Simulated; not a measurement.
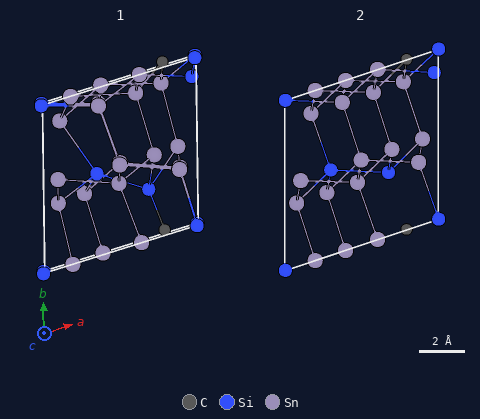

Two geometries of solid Si₄Sn₁₅C (a generated structure, set up in P1) (coarse preliminary run), drawn at one scale. One is the start of a relaxation, the other its converged end. Style: ball-and-stick. Shown: the cell of the calculation, along the c axis.

These are results of DFT PBE, scalar-relativistic, plane waves, PAW, not measurements. Settings: plane-wave cutoff 420 eV; k-point mesh 2 × 2 × 2; occupations gaussian; smearing width 0.1 eV; mesh shifted by (0.5, 0.5, 0.5); no spin polarisation; cell and atoms relaxed; force threshold 0.04 eV/Å; at most 50 steps.

Q: Which of the two is the end point?

A: Structure 1 is the relaxed one. Case: elements placed on the diamond lattice at random. After 7 accepted moves (9 points after the start) the energy has fallen by 200 meV per atom. The largest force component goes from 2.3 to 0.029 eV/Å. The pressure goes from 2.29 to 0.00 GPa. The line search rejected the trial step at point 5 of the run, counted from 0. At 1 point the geometry stayed and the basis and grid were re-selected for the new cell (energy shift of less than 0.05 meV per atom at most each time). The atom that moves furthest relative to the cell is a Si atom (0.59 Å along −b). Largest moves by element: Si 0.59 Å, Sn 0.57 Å, C 0.24 Å. The drawn cell changes as follows: a 7.663 → 7.619 Å (−0.6 %), b 7.663 → 7.564 Å (−1.3 %), c 11.705 → 11.686 Å (−0.2 %), α 83.7° → 84.7°, β 70.9° → 71.2°, γ 70.5° → 72.4°; the volume changes by −0.7 %. Among the contacts that change: C–Si 2.678 → 1.952 Å, C–Sn 2.726 → 2.299 Å, C–Sn 2.674 → 2.274 Å, Si–Si 2.730 → 2.403 Å. New near contacts form, among them: C–Si (2.68 → 1.95 Å). Bond angles that change, for instance: Si–Si–Sn 110.5° → 141.5°, C–Sn–Si 111.2° → 135.5°, Sn–Si–Sn 108.9° → 85.9°. The space group stays P1 (No. 1).

Time and hardware: the PBE cell relaxation behind this (20 atoms in its input) took 2.4 min (wall time) on 4 threads of Arm Neoverse V2, with a peak memory of 1.8 GiB. The command was `dft run input.yaml --threads 4 --pin off --max-ram 9216MiB --backend cpu --events-out ev --progress --plain --runs-dir out`. The host was shared with other jobs. The program was a development build.
